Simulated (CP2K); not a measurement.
Oxalic acid has these distinct O atoms: O1 (bonded to C and H) and O3 (bonded to C).

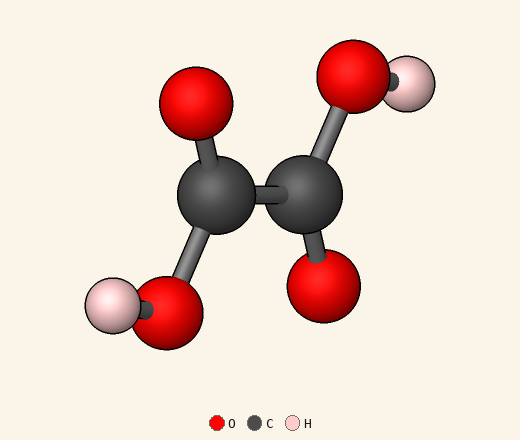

The molecule (oxygen red, carbon dark grey, hydrogen pink).

```xyz
8

O    -0.9987    0.9050   -1.1730
C    -0.7358    0.2545   -0.0056
O    -1.5363    0.0936    0.8957
C     0.7356   -0.2545    0.0059
O     0.9990   -0.9051    1.1730
O     1.5358   -0.0934   -0.8956
H    -1.9358    1.1869   -1.1087
H     1.9361   -1.1870    1.1082
```

Their partial O K spectra (CP2K XAS_TDP, all-electron GAPW, PBEh(45%), aug-cc-pVDZ, TDA, GW2X-corrected core level, no relativity) are given in random order, each times the number of alike atoms.

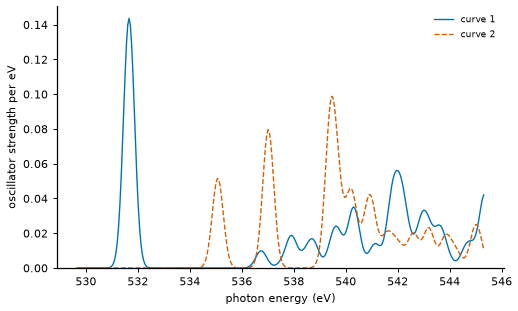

Gaussian full width 0.5 eV, oscillator strength per eV, alike atoms added, rows of zeros left out.

Which curve belongs to which atom?

Curve 1: O3 (bonded to C), leading line at 531.66 eV (f = 0.038 an atom), ionisation energy 538.89 eV, term value 7.23 eV. Curve 2: O1 (bonded to C and H), leading line at 535.08 eV (f = 0.014 an atom), ionisation energy 540.59 eV, term value 5.51 eV. The leading line of an atom is its first one with 35 % of the strongest within 2.5 eV of its lowest line over the strength cut. A line lies at the core ionisation energy, which rises as an atom loses charge to its neighbours or to a π system, less the term value, which is large for a low π* or σ* orbital with weight on that atom.

Cost of the run (CP2K, core-level spectrum, PBEh(45%), all-electron, C2H2O4, 8 atoms, basis aug-cc-pVDZ): 14 s of wall time on 4 threads of Arm Neoverse V1, shared host.

[Banner, clock and machine lines of the logs are left out without a mark of their own.]

[Logs are printed without paths, hosts, clocks, repeated set-up lines and the standing remarks that a program may print on its own settings, such as how far it seeks lower states.]

[Hosts, paths, dates, database ids (printed as entryN), source tags and the programs' standing remarks are cut or masked in the printed files.]
